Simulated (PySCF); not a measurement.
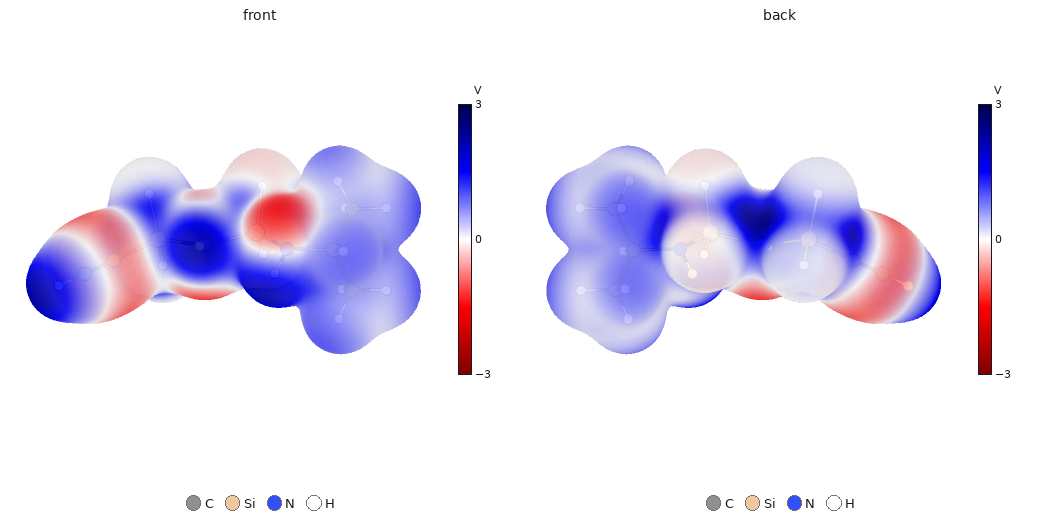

The picture shows: C$_{5}$H$_{14}$N$_{2}$Si$_{2}$ (SMILES C#C[SiH2]N[SiH2]NC(C)C). The molecular electrostatic potential painted on the density surface at 0.004 e/bohr³, seen from the front and from behind; the colour scale runs from red (negative) to blue (positive).

Geometry: GFN2-xTB.

Theory: PySCF, PBE0/pcSseg-1, SCF density, gas phase, non-relativistic.

```yaml
atoms:
  - { symbol: C, position_ang: [5.5112, -0.0844, -0.6713] }
  - { symbol: C, position_ang: [4.5596, -0.2977, 0.0307] }
  - { symbol: Si, position_ang: [3.1048, -0.6365, 1.1269] }
  - { symbol: N, position_ang: [1.7358, -0.0209, 0.2756] }
  - { symbol: Si, position_ang: [0.0890, -0.1047, 0.7999] }
  - { symbol: N, position_ang: [-0.7780, 0.5792, -0.5148] }
  - { symbol: C, position_ang: [-2.2191, 0.5973, -0.6406] }
  - { symbol: C, position_ang: [-2.8700, 0.9774, 0.6815] }
  - { symbol: C, position_ang: [-2.7643, -0.7452, -1.1358] }
  - { symbol: H, position_ang: [6.3433, 0.1029, -1.2884] }
  - { symbol: H, position_ang: [2.9254, -2.0792, 1.3019] }
  - { symbol: H, position_ang: [3.3229, 0.0284, 2.4208] }
  - { symbol: H, position_ang: [1.9333, 0.7061, -0.3927] }
  - { symbol: H, position_ang: [-0.1567, -1.5189, 1.1219] }
  - { symbol: H, position_ang: [-0.1504, 0.7122, 1.9958] }
  - { symbol: H, position_ang: [-0.3454, 0.4616, -1.4204] }
  - { symbol: H, position_ang: [-2.4722, 1.3686, -1.3842] }
  - { symbol: H, position_ang: [-2.7186, 0.1895, 1.4137] }
  - { symbol: H, position_ang: [-3.9378, 1.1269, 0.5409] }
  - { symbol: H, position_ang: [-2.4317, 1.8949, 1.0622] }
  - { symbol: H, position_ang: [-3.8438, -0.6982, -1.2559] }
  - { symbol: H, position_ang: [-2.3199, -1.0073, -2.0937] }
  - { symbol: H, position_ang: [-2.5220, -1.5248, -0.4180] }
```

Question: Which sites attract a positive test charge, and which a negative one?

Answer: A positive charge is drawn to the negative regions and a negative charge to the positive ones. The most negative region (about −1.3 V) lies over N6, the most positive (about +2.3 V) over Si3, Si5 and H10. N6 is a likely acceptor of a hydrogen bond.

Question: How polar is the molecule by this calculation?

Answer: Its dipole moment is 1.75 D.

The PBE0/pcSseg-1 NMR shielding run behind this (23 atoms in its input) took 2.1 min of wall time on one thread of Arm Neoverse N1, with a peak memory of 1 GiB. The host was shared with other jobs.
